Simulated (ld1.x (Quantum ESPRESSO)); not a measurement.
Fm: pseudopotential generation (part 3 of 3)

Continued. System: fermium (Fm, Z = 100), core [Xe] 4f14 5d10, reference valence 5f12 6s2 6p6 6d0 7s2 7p0, valence charge 22. Method: TM potential, PBE, fully relativistic, made with ld1.x (Quantum ESPRESSO) 7.5.

Output of the test run (extracts), continued:
```
     ---------------------- Testing the pseudopotential ----------------------

     Fm
     dirac relativistic calculation

     atomic number is100.00   valence charge is 22.00
     dft =PBE   lsd =0 sic =0 latt =0  beta=0.20 tr2=1.0E-14
     mesh =1297 r(mesh) =  98.97129 xmin = -7.00 dx = 0.01250

     n l  j  nl             e AE (Ry)       e PS (Ry)    De AE-PS (Ry)
     4 3 2.5 5F   1( 4.71)       -2.62223       -2.66875        0.04652  !
     4 3 3.5 5F   1( 6.29)       -2.46901       -2.51482        0.04580  !
     1 0 0.5 6S   1( 2.00)       -6.54270       -6.58752        0.04482  !
     2 1 0.5 6P   1( 2.00)       -4.78630       -3.97387       -0.81243  !
     2 1 1.5 6P   1( 4.00)       -3.63150       -3.97387        0.34237  !
     3 2 1.5 6D   1( 0.00)       -1.77622       -1.79488        0.01866  !
     3 2 2.5 6D   1( 0.00)       -1.69278       -1.71227        0.01949  !
     2 0 0.5 7S   1( 0.00)       -1.80431       -1.87706        0.07275  !
     3 1 0.5 7P   1( 0.00)       -1.40527       -1.40527        0.00000
     3 1 1.5 7P   1( 0.00)       -1.21651       -1.21651        0.00000

     eps = 5.8E-16  iter = 14

     Etot =  -69843.012369 Ry,  -34921.506185 Ha, -950262.593081 eV
     Etotps =  -319.792244 Ry,    -159.896122 Ha,   -4350.995138 eV
     dEtot_ae =       3.397812 Ry
     dEtot_ps =       3.499435 Ry,   Delta E=      -0.101623 Ry

     Ekin =     230.536877 Ry,     115.268438 Ha,    3136.613996 eV
     Encl =    -608.726816 Ry,    -304.363408 Ha,   -8282.150254 eV
     Ehrt =     263.028494 Ry,     131.514247 Ha,    3578.684971 eV
     Ecxc =     -28.456522 Ry,     -14.228261 Ha,    -387.170702 eV
     Epseu=    -176.174277 Ry,     -88.087138 Ha,   -2396.973149 eV

     ---------------------- End of pseudopotential test ----------------------

     ---------------------- Testing the pseudopotential ----------------------

     Fm
     dirac relativistic calculation

     atomic number is100.00   valence charge is 22.00
     dft =PBE   lsd =0 sic =0 latt =0  beta=0.20 tr2=1.0E-14
     mesh =1297 r(mesh) =  98.97129 xmin = -7.00 dx = 0.01250

     n l  j  nl             e AE (Ry)       e PS (Ry)    De AE-PS (Ry)
     4 3 2.5 5F   1( 5.14)       -1.06049       -1.54692        0.48643  !
     4 3 3.5 5F   1( 6.86)       -0.91619       -1.40215        0.48596  !
     1 0 0.5 6S   1( 2.00)       -5.01918       -5.50592        0.48674  !
     2 1 0.5 6P   1( 2.00)       -3.30068       -2.98585       -0.31483  !
     2 1 1.5 6P   1( 4.00)       -2.21995       -2.98585        0.76590  !
     3 2 1.5 6D   1( 0.00)       -0.58120       -0.58120        0.00000
     3 2 2.5 6D   1( 0.00)       -0.53210       -0.53210        0.00000
     2 0 0.5 7S   1( 0.00)       -0.78072       -0.47311       -0.30761  !
     3 1 0.5 7P   1( 0.33)       -0.51012       -0.51012        0.00000
     3 1 1.5 7P   1( 0.67)       -0.42425       -0.42425        0.00000

     eps = 8.6E-15  iter = 26

     Etot =  -69845.590682 Ry,  -34922.795341 Ha, -950297.672814 eV
     Etotps =  -322.256765 Ry,    -161.128382 Ha,   -4384.526646 eV
     dEtot_ae =       0.819499 Ry
     dEtot_ps =       1.034914 Ry,   Delta E=      -0.215415 Ry

     Ekin =     238.651437 Ry,     119.325718 Ha,    3247.018212 eV
     Encl =    -633.005431 Ry,    -316.502715 Ha,   -8612.477634 eV
     Ehrt =     284.328545 Ry,     142.164273 Ha,    3868.486934 eV
     Ecxc =     -29.675661 Ry,     -14.837831 Ha,    -403.757940 eV
     Epseu=    -182.555655 Ry,     -91.277827 Ha,   -2483.796217 eV

     ---------------------- End of pseudopotential test ----------------------

     ---------------------- Testing the pseudopotential ----------------------

     Fm
     dirac relativistic calculation

     atomic number is100.00   valence charge is 22.00
     dft =PBE   lsd =0 sic =0 latt =0  beta=0.20 tr2=1.0E-14
     mesh =1297 r(mesh) =  98.97129 xmin = -7.00 dx = 0.01250

     n l  j  nl             e AE (Ry)       e PS (Ry)    De AE-PS (Ry)
     4 3 2.5 5F   1( 4.29)       -3.84732       -3.90583        0.05851  !
     4 3 3.5 5F   1( 5.71)       -3.68540       -3.74256        0.05716  !
     1 0 0.5 6S   1( 2.00)       -7.70566       -7.76419        0.05853  !
     2 1 0.5 6P   1( 2.00)       -5.90633       -5.04182       -0.86451  !
     2 1 1.5 6P   1( 4.00)       -4.67156       -5.04182        0.37026  !
     3 2 1.5 6D   1( 0.00)       -2.65115       -2.66236        0.01121  !
     3 2 2.5 6D   1( 0.00)       -2.54324       -2.55819        0.01495  !
     2 0 0.5 7S   1( 0.00)       -2.51544       -2.62455        0.10911  !
     3 1 0.5 7P   1( 0.00)       -2.04592       -0.63432       -1.41159  !
     3 1 1.5 7P   1( 0.00)       -1.79702       -0.53911       -1.25792  !

     eps = 8.8E-15  iter = 13

     Etot =  -69839.876208 Ry,  -34919.938104 Ha, -950219.923434 eV
     Etotps =  -316.604125 Ry,    -158.302063 Ha,   -4307.618573 eV
     dEtot_ae =       6.533973 Ry
     dEtot_ps =       6.687553 Ry,   Delta E=      -0.153580 Ry

     Ekin =     219.825233 Ry,     109.912617 Ha,    2990.874665 eV
     Encl =    -582.415418 Ry,    -291.207709 Ha,   -7924.165451 eV
     Ehrt =     240.914652 Ry,     120.457326 Ha,    3277.810820 eV
     Ecxc =     -27.077063 Ry,     -13.538532 Ha,    -368.402211 eV
     Epseu=    -167.851529 Ry,     -83.925765 Ha,   -2283.736396 eV

     ---------------------- End of pseudopotential test ----------------------

     ---------------------- Testing the pseudopotential ----------------------

     Fm
     dirac relativistic calculation

     atomic number is100.00   valence charge is 22.00
     dft =PBE   lsd =0 sic =0 latt =0  beta=0.20 tr2=1.0E-14
     mesh =1297 r(mesh) =  98.97129 xmin = -7.00 dx = 0.01250

     n l  j  nl             e AE (Ry)       e PS (Ry)    De AE-PS (Ry)
     4 3 2.5 5F   1( 5.14)       -0.43954       -0.44576        0.00622  !
     4 3 3.5 5F   1( 6.86)       -0.29591       -0.30219        0.00628  !
     1 0 0.5 6S   1( 2.00)       -4.39107       -4.39686        0.00580  !
     2 1 0.5 6P   1( 2.00)       -2.67327       -1.88504       -0.78823  !
     2 1 1.5 6P   1( 4.00)       -1.59986       -1.88504        0.28517  !
     3 2 1.5 6D   1( 0.20)       -0.06385       -0.06620        0.00235
     3 2 2.5 6D   1( 0.30)       -0.03759       -0.03962        0.00203
     2 0 0.5 7S   1( 1.50)       -0.30643       -0.32562        0.01919  !
     3 1 0.5 7P   1( 0.00)       -0.10343       -0.10343        0.00000
     3 1 1.5 7P   1( 0.00)       -0.06267       -0.06267        0.00000

     eps = 3.2E-15  iter = 18

     Etot =  -69846.280887 Ry,  -34923.140444 Ha, -950307.063537 eV
     Etotps =  -323.153903 Ry,    -161.576951 Ha,   -4396.732836 eV
     dEtot_ae =       0.129294 Ry
     dEtot_ps =       0.137776 Ry,   Delta E=      -0.008482 Ry

     Ekin =     238.219982 Ry,     119.109991 Ha,    3241.147965 eV
     Encl =    -657.426316 Ry,    -328.713158 Ha,   -8944.740707 eV
     Ehrt =     307.394230 Ry,     153.697115 Ha,    4182.311563 eV
     Ecxc =     -30.347918 Ry,     -15.173959 Ha,    -412.904460 eV
     Epseu=    -180.993881 Ry,     -90.496940 Ha,   -2462.547196 eV

     ---------------------- End of pseudopotential test ----------------------

     ---------------------- Testing the pseudopotential ----------------------

     Fm
     dirac relativistic calculation

     atomic number is100.00   valence charge is 22.00
     dft =PBE   lsd =0 sic =0 latt =0  beta=0.20 tr2=1.0E-14
     mesh =1297 r(mesh) =  98.97129 xmin = -7.00 dx = 0.01250

     n l  j  nl             e AE (Ry)       e PS (Ry)    De AE-PS (Ry)
     4 3 2.5 5F   1( 5.57)       -0.56423       -0.58645        0.02223  !
     4 3 3.5 5F   1( 7.43)       -0.42820       -0.45064        0.02244  !
     1 0 0.5 6S   1( 2.00)       -4.54148       -4.56353        0.02205  !
     2 1 0.5 6P   1( 2.00)       -2.85008       -2.11336       -0.73672  !
     2 1 1.5 6P   1( 4.00)       -1.82254       -2.11336        0.29082  !
     3 2 1.5 6D   1( 0.00)       -0.34578       -0.36129        0.01552  !
     3 2 2.5 6D   1( 0.00)       -0.31570       -0.32950        0.01380  !
     2 0 0.5 7S   1( 0.00)       -0.60011       -0.62793        0.02782  !
     3 1 0.5 7P   1( 0.00)       -0.36708       -0.36708        0.00000
     3 1 1.5 7P   1( 0.00)       -0.29916       -0.29916        0.00000

     eps = 5.0E-16  iter = 13

     Etot =  -69845.924458 Ry,  -34922.962229 Ha, -950302.214074 eV
     Etotps =  -322.773272 Ry,    -161.386636 Ha,   -4391.554083 eV
     dEtot_ae =       0.485723 Ry
     dEtot_ps =       0.518407 Ry,   Delta E=      -0.032685 Ry

     Ekin =     245.065000 Ry,     122.532500 Ha,    3334.279192 eV
     Encl =    -654.147985 Ry,    -327.073992 Ha,   -8900.136737 eV
     Ehrt =     303.676843 Ry,     151.838421 Ha,    4131.733929 eV
     Ecxc =     -30.655897 Ry,     -15.327948 Ha,    -417.094722 eV
     Epseu=    -186.711233 Ry,     -93.355617 Ha,   -2540.335746 eV

     ---------------------- End of pseudopotential test ----------------------
```

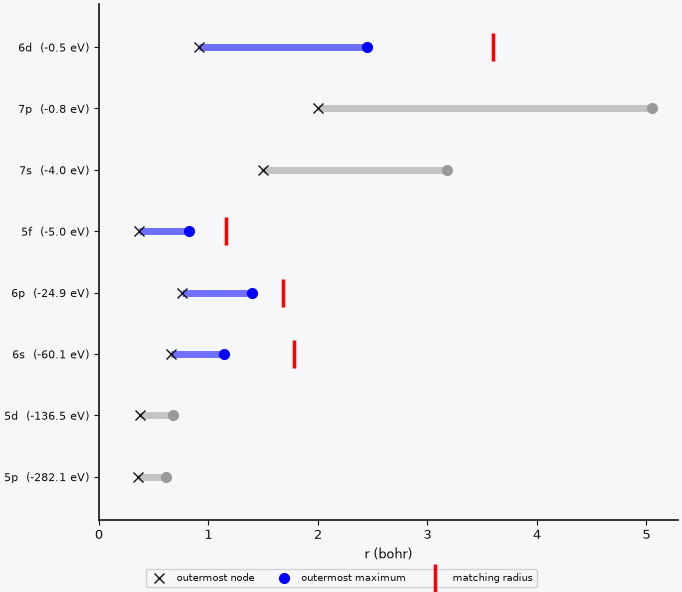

**Figure 1.** Outer shells of the all-electron reference atom: each bar runs from the outermost node (or the nucleus) to the outermost maximum of u(r); the tick is the radius chosen for the pseudo-wave. Shells without a tick have no pseudo-wave of their own. Levels, nodes and maxima are from ld1.x, scalar-relativistic.

- Radii against the shells: 6s: 1.78 bohr, outside the maximum; 6p: 1.68 bohr, outside the maximum; 5f: 1.16 bohr, outside the maximum; 6d: 3.60 bohr, outside the maximum. In the spherical-Bessel test 6s stands at −3.572 Ry at the top cutoff of 400 Ry, still falling, against −4.388 Ry all-electron; 5f5/2 stands at 0.100 Ry at the top cutoff of 400 Ry against −0.435 Ry all-electron; 5f7/2 stands at 0.100 Ry at the top cutoff of 400 Ry against −0.292 Ry all-electron (3 more miss too). The test also has an s level at −552.9 Ry, an f5/2 level at −5.6 Ry and an f7/2 level at −5.1 Ry, far below the valence levels of the same l, which points to ghost states. No cutoff can be given, and the search for ghost states has no verdict.

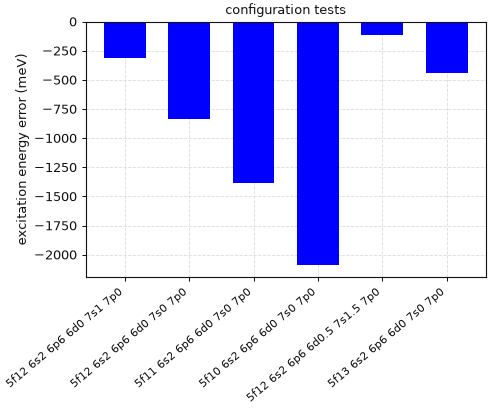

**Figure 2.** Errors, all-electron minus pseudo, of the energies of valence configurations relative to the unpolarised reference 5f12 6s2 6p6 6d0 7s2 7p0. Not all tests gave a result: 1 of 7 tests not solved.

- Worst configuration: 5f10 6s2 6p6 6d0 7s0 7p0 (charge +4): the error is -2090 meV on an all-electron energy of +88.90 eV relative to the reference, or 2.4 %. Note that the pseudo-atom misses its own reference levels by up to 10.80 eV.
- Errors in meV: 5f12 6s2 6p6 6d0 7s1 7p0: -316; 5f12 6s2 6p6 6d0 7s0 7p0: -834; 5f11 6s2 6p6 6d0 7s0 7p0: -1383; 5f10 6s2 6p6 6d0 7s0 7p0: -2090; 5f12 6s2 6p6 6d0.5 7s1.5 7p0: -115; 5f13 6s2 6p6 6d0 7s0 7p0: -445.

Results in brief:

- outcome: generated; 6s isn't converged at 400 Ry in the Bessel test; no spin-orbit splitting in 6p; the pseudo-atom misses its reference levels by up to 10.80 eV (6p); ld1.x warns of wrong node counts
- reference test: the pseudo-atom misses its own reference levels by up to 10.80 eV
- configuration tests: 1 of 7 tests not solved
- largest excitation error among the tests solved: -2090 meV (all-electron minus pseudo) for 5f10 6s2 6p6 6d0 7s0 7p0
- range over which the phases arctan(r u′/u) at the test radius agree within 0.05 rad (a looser test near the poles than one of phase shifts): s: up to about -0.6 Ry; p1/2: not judged, since its reference level lies on a steep step; p3/2: not judged, since its reference level lies on a steep step; d3/2: up to about 1.3 Ry; d5/2: over the whole range computed; f7/2: up to about 3.3 Ry; f5/2: not judged, the stored energies step over a narrow level
- hardware: 1 CPU thread, shared host
- wall time: 4.9 s

Notes:

An excitation error of 2090 meV in its own tests makes this a poorly transferable potential. The potential has no spin-orbit splitting in 6p, whose channel is the local potential: both pseudo levels lie at −1.8759 Ry, against −2.6695 and −1.5948 Ry all-electron. In the spherical-Bessel test 6s stands at −3.572 Ry at the top cutoff of 400 Ry, still falling, against −4.388 Ry all-electron; 5f5/2 stands at 0.100 Ry at the top cutoff of 400 Ry against −0.435 Ry all-electron; 5f7/2 stands at 0.100 Ry at the top cutoff of 400 Ry against −0.292 Ry all-electron (3 more miss too). The test also has an s level at −552.9 Ry, an f5/2 level at −5.6 Ry and an f7/2 level at −5.1 Ry, far below the valence levels of the same l, which points to ghost states. No cutoff can be given, and the search for ghost states has no verdict. ld1.x warns that it found 0 nodes in place of 1 for the p state with pseudo n = 3. It picks states by counting nodes, so it can end on another state than the one meant.
